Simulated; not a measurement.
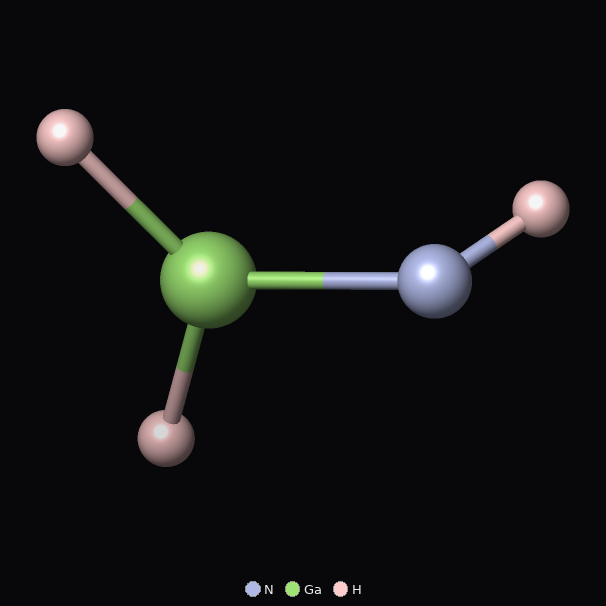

State: neutral, doublet. The computed structure is the end point of a PBE0-D4/def2-TZVP optimisation. No frequency run is at hand to confirm it as a minimum.

> What is the molecular formula?

GaH₃N, 5 atoms: 1 gallium, 3 hydrogen and 1 nitrogen.

> What is its SMILES?

[NH][GaH2]

Run time: the PBE0-D4/def2-TZVP relaxation behind this (5 atoms in its input) needed 26 s (wall time) on 2 threads of Arm Neoverse V1. The host was shared, so the time is rough. The program was a development build.
